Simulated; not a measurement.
# The band structure of 1T-HgI₂ monolayer

1T-HgI₂ monolayer, with a = 4.188 Å in the plane. The plot shows bands calculated with the PBEsol functional (a plane-wave cutoff of 420 eV and 18 × 18 × 1 k-points). Zero is the top of the valence band.

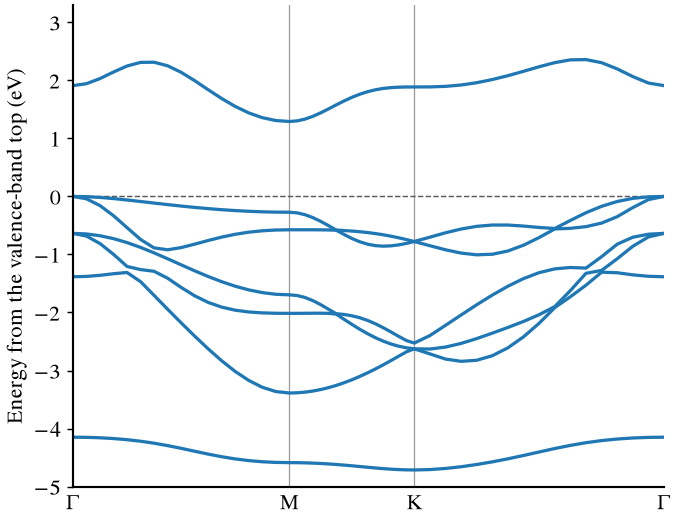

Along this path the valence-band top lies at Γ and the conduction-band bottom at M. The gap between them is 1.29 eV and indirect; the smallest vertical gap is 1.56 eV, at M. The uppermost set of filled bands, five in number, spans 3.4 eV on these lines. A gap of 0.8 eV parts them from the next set. PBEsol as a rule gives too small a gap, so the measured one is probably larger. Spin–orbit coupling is left out.

| point | highest filled (eV) | lowest empty (eV) | difference (eV) |
| --- | --- | --- | --- |
| Γ | 0.00 | 1.91 | 1.91 |
| M | −0.27 | 1.29 | 1.56 |
| K | −0.78 | 1.89 | 2.66 |

The run (SCF, bands and DOS, PBEsol-D3(BJ), HgI2, 3 atoms, k-mesh 18×18×1, cutoff 420 eV) took 21 s on 4 threads of Arm Neoverse V2, shared host.
